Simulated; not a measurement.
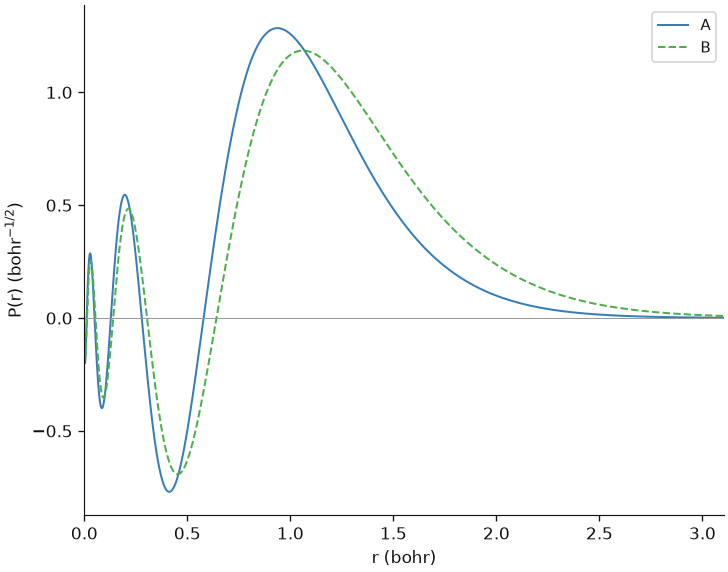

Two nuclei with the same 91 electrons, [Rn] 5f5 (high spin), were computed: Md¹⁰⁺; Sg¹⁵⁺. Method: scalar-relativistic Kohn-Sham, SCAN, spin-polarised, spherical densities, finite nucleus; computed with the in-house radial solver.

The plot shows P(r) = r R(r) of the 6s up orbital in both runs (large components where relativistic).

Assign A and B.

A is Sg¹⁵⁺ (⟨r⟩ = 0.963 bohr, eigenvalue −363.7 eV); B is Md¹⁰⁺ (⟨r⟩ = 1.11 bohr, eigenvalue −222.8 eV). The larger nuclear charge pulls the orbital in.

Timing: two timed runs behind this took 0.36 s of wall time each, on one thread (processor not recorded).
